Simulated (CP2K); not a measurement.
# PM3 run of CH2FNOSi (SMILES FC1=N[SiH2]O1)

What is the vertical electron affinity of CH2FNOSi at PM3? The job is set up through an ASE script.

The calculation is run with CP2K 2026.2.

4 further runs of the same task are left out: 1 that didn't finish, 3 set aside as unsound or not needed.

## (1) The system as given

CH2FNOSi has 7 atoms, charge 0, and is taken as a singlet. SMILES: `FC1=N[SiH2]O1`. The coordinates come from a GFN2-xTB relaxation.

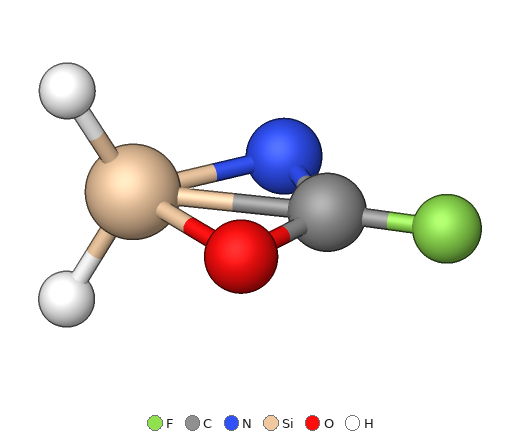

Viewed from a chosen angle; fluorine green, carbon grey, nitrogen blue, silicon light orange, oxygen red, hydrogen white.

## (2) Energy and forces at PM3

Contents of molecule.xyz:

```xyz
7

F      0.393910    -1.869440     1.455420
C      0.137770    -0.899470     0.619650
N     -0.580550    -0.981140    -0.434990
Si    -0.205900     0.728930    -0.646530
O      0.644580     0.281260     0.855660
H     -1.219840     1.677800    -0.255050
H      0.830040     1.062060    -1.594160
```

Contents of job.py:

```python
import numpy as np
from ase.io import read
from ase.calculators.cp2k import CP2K

atoms = read("molecule.xyz")
atoms.set_cell([14.0, 15.5, 15.0])
atoms.center()
template = """
&FORCE_EVAL
    METHOD QS
    &DFT
        CHARGE 0
        MULTIPLICITY 1
        &QS
            METHOD PM3
            EPS_DEFAULT 1.0E-10
            &SE
                &COULOMB
                    CUTOFF [angstrom] 50
                    RC_RANGE [angstrom] 0
                &END COULOMB
                &EXCHANGE
                    CUTOFF [angstrom] 50
                    RC_RANGE [angstrom] 0
                &END EXCHANGE
            &END SE
        &END QS
        # isolated system
        &POISSON
            PERIODIC NONE
            POISSON_SOLVER ANALYTIC
        &END POISSON
        # self-consistent field
        &SCF
            SCF_GUESS ATOMIC
            EPS_SCF 1.0E-06
            MAX_SCF 80
            ADDED_MOS 2
            &DIAGONALIZATION
                ALGORITHM STANDARD
            &END DIAGONALIZATION
            &MIXING
                METHOD DIRECT_P_MIXING
                ALPHA 0.4
            &END MIXING
        &END SCF
        &PRINT
            &MOMENTS
                PERIODIC F
                REFERENCE COM
                MAX_MOMENT 1
            &END MOMENTS
            &MO ON
                ENERGIES T
                OCCUPATION_NUMBERS T
                NDIGITS 6
                &EACH
                    QS_SCF 0
                &END EACH
                ADD_LAST NUMERIC
            &END MO
            &HIRSHFELD OFF
            &END HIRSHFELD
        &END PRINT
    &END DFT
    &SUBSYS
    &END SUBSYS
&END FORCE_EVAL
"""
calc = CP2K(command="cp2k.psmp -s", label="run", inp=template, basis_set=None, basis_set_file=None, potential_file=None, pseudo_potential=None, xc=None, cutoff=None, max_scf=None, charge=None, uks=False,
            force_eval_method=None, print_level="LOW", poisson_solver=None, stress_tensor=False)
atoms.calc = calc
print("E / eV:", round(atoms.get_potential_energy(), 6))
forces = atoms.get_forces()
print(np.array2string(forces, precision=5, suppress_small=True))
print("largest force / (eV/A): %.4f" % np.linalg.norm(forces, axis=1).max())
```

Command:

```sh
$ OMP_NUM_THREADS=1 python job.py
```

The program printed:

```text
E / eV: -1117.538785
[[ 0.36887 -0.49308  0.77698]
 [ 0.45728 -2.76185  1.98062]
 [-1.90322 -1.01221 -2.44511]
 [ 0.63051  1.23608  0.39212]
 [ 0.85663  2.06895  0.3631 ]
 [-0.52653  0.57727 -0.32029]
 [ 0.11647  0.38484 -0.74743]]
largest force / (eV/A): 3.4293
```

run.out:

```text
CP2K| version string:                                       CP2K version 2026.2
 CP2K| Input file name                                                   run.inp

[... 19 lines left out ...]
 *** WARNING in qs_kind_types.F:2264 :: Information provided in the input ***
[... 8 lines left out ...]
 *** WARNING in qs_kind_types.F:2264 :: Information provided in the input ***
[... 78 lines left out ...]
  *** SCF run converged in    17 steps ***
[... 23 lines left out ...]
 SE_DIPOLE| Dipole type                                             non-periodic
[... 2 lines left out ...]
 SE_DIPOLE| Derivative [a.u.]       0.00000000       0.00000000       0.00000000
[... 27 lines left out ...]
 -------------------------------------------------------------------------------
```

Wall time 1.4 s (1 thread of Intel Xeon 6975P-C (Granite Rapids), shared host); peak memory 0.18 GiB.

## (3) The doublet anion

molecule.xyz is that of step 2.

Contents of calc.py:

```python
import numpy as np
from ase.io import read
from ase.calculators.cp2k import CP2K

atoms = read("molecule.xyz")
atoms.set_cell([14.0, 15.5, 15.0])
atoms.center()
template = """
&FORCE_EVAL
 METHOD QUICKSTEP
 &DFT
  CHARGE -1
  MULTIPLICITY 2
  UKS T
  ! Quickstep
  &QS
   METHOD PM3
   EPS_DEFAULT 1.0E-10
   &SE
    &COULOMB
     CUTOFF [angstrom] 50
     RC_RANGE [angstrom] 0
    &END COULOMB
    &EXCHANGE
     CUTOFF [angstrom] 50
     RC_RANGE [angstrom] 0
    &END EXCHANGE
   &END SE
  &END QS
  ! no periodic images
  &POISSON
   PERIODIC NONE
   POISSON_SOLVER ANALYTIC
  &END POISSON
  &SCF
   SCF_GUESS ATOMIC
   EPS_SCF 1.0E-06
   MAX_SCF 80
   ADDED_MOS 4
   &DIAGONALIZATION
    ALGORITHM STANDARD
   &END DIAGONALIZATION
   &MIXING
    METHOD DIRECT_P_MIXING
    ALPHA 0.4
   &END MIXING
  &END SCF
  ! extra output
  &PRINT
   &MOMENTS
    PERIODIC F
    REFERENCE COM
    MAX_MOMENT 1
   &END MOMENTS
   &MO ON
    ENERGIES T
    OCCUPATION_NUMBERS T
    NDIGITS 6
    &EACH
     QS_SCF 0
    &END EACH
    ADD_LAST NUMERIC
   &END MO
   &HIRSHFELD OFF
   &END HIRSHFELD
  &END PRINT
 &END DFT
 &SUBSYS
 &END SUBSYS
&END FORCE_EVAL
"""
calculator = CP2K(command="cp2k.psmp -s", label="mol", inp=template, basis_set=None, basis_set_file=None, potential_file=None, pseudo_potential=None, xc=None, cutoff=None, max_scf=None, charge=None, uks=False,
            force_eval_method=None, print_level="LOW", poisson_solver=None, stress_tensor=False)
atoms.calc = calculator
e = atoms.get_potential_energy()
f = atoms.get_forces()
print(f"energy = {e:.6f} eV")
print("forces (eV/angstrom):")
for s, v in zip(atoms.get_chemical_symbols(), f):
    print(f"{s:2s} {v[0]:10.5f} {v[1]:10.5f} {v[2]:10.5f}")
```

Command:

```sh
$ OMP_NUM_THREADS=1 python calc.py
```

The program printed:

```text
energy = -1117.983942 eV
forces (eV/angstrom):
F     0.60601   -1.07612    1.40673
C    -0.44129   -2.58720    0.52758
N    -1.20322   -1.97659   -0.93313
Si   -0.80221    1.56048   -1.94880
O     1.10435    2.29515    0.63976
H    -0.41829    1.12757    0.67135
H     1.15466    0.65670   -0.36350
```

mol.out:

```text
CP2K| version string:                                       CP2K version 2026.2
 CP2K| Input file name                                                   mol.inp

[... 19 lines left out ...]
 *** WARNING in qs_kind_types.F:2264 :: Information provided in the input ***
[... 8 lines left out ...]
 *** WARNING in qs_kind_types.F:2264 :: Information provided in the input ***
[... 106 lines left out ...]
  *** SCF run converged in    37 steps ***
[... 35 lines left out ...]
 SE_DIPOLE| Dipole type                                             non-periodic
[... 2 lines left out ...]
 SE_DIPOLE| Derivative [a.u.]       0.00000000       0.00000000       0.00000000
[... 27 lines left out ...]
 -------------------------------------------------------------------------------
```

Run time: 1.4 s. Hardware: 1 thread of Intel Xeon 6975P-C (Granite Rapids), shared host; peak memory 0.19 GiB.

## (4) Summary of results

Level: PM3.

| quantity | value |
| --- | --- |
| singlet CH2FNOSi: total energy | -41.06880 Eh |
| singlet CH2FNOSi: dipole moment | 3.39 D |
| singlet CH2FNOSi: HOMO energy | -10.04 eV |
| singlet CH2FNOSi: LUMO energy | -0.30 eV |
| singlet CH2FNOSi: HOMO–LUMO gap | 9.74 eV |
| singlet CH2FNOSi: heat of formation | -68.5 kcal/mol |
| doublet anion: total energy | -41.08516 Eh |
| doublet anion: HOMO energy (highest over α and β) | -0.66 eV |
| doublet anion: LUMO energy (lowest over α and β) | 5.18 eV |
| doublet anion: heat of formation | -78.7 kcal/mol |
| vertical electron affinity (to the doublet anion) | 0.445 eV |

What this shows: At fixed nuclei the extra electron is bound by 0.45 eV (10.3 kcal/mol). A minimal valence basis can't be trusted even for the sign of an electron affinity.
